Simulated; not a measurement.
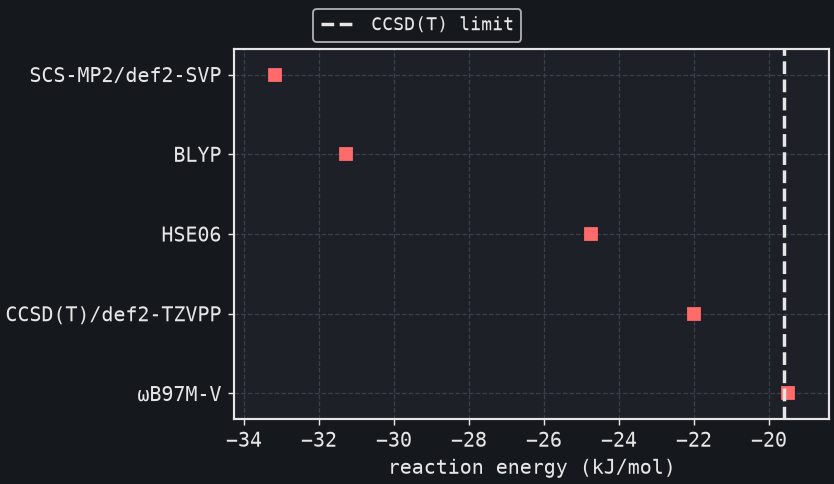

Electronic reaction energy of CH₈BFSi₂ (C[SiH](F)B[SiH3]) + H₂ ([H][H]) → BSi₂H₆F (F[SiH2]B[SiH3]) + CH₄ (C) (SMILES in brackets) at several levels (functionals in def2-TZVPP unless a basis is named), isolated molecules at PBE0-D4 triple-zeta geometries, minima by their frequencies, no zero-point or thermal terms. The line is frozen-core CCSD(T) at the basis limit (MP2 extrapolated from triple and quadruple zeta, plus CCSD(T) less MP2 in a smaller set). No dispersion term is added to BLYP and HSE06. The distance of SCS-MP2/def2-SVP and CCSD(T)/def2-TZVPP to the limit includes basis error.

### Which level comes closest to the line (CCSD(T) limit), and which misses most?

Closest ωB97M-V (−19.5 kJ/mol), against −19.6 kJ/mol; farthest SCS-MP2/def2-SVP (−33.2 kJ/mol).

### Give the values.

```csv
level,kJ/mol,less CCSD(T) limit
SCS-MP2/def2-SVP,−33.2,−13.6
BLYP,−31.3,−11.7
HSE06,−24.7,−5.1
CCSD(T)/def2-TZVPP,−22.0,−2.4
ωB97M-V,−19.5,0.1
CCSD(T) limit,−19.6,0.0
```

Note: one conformer of each flexible molecule.
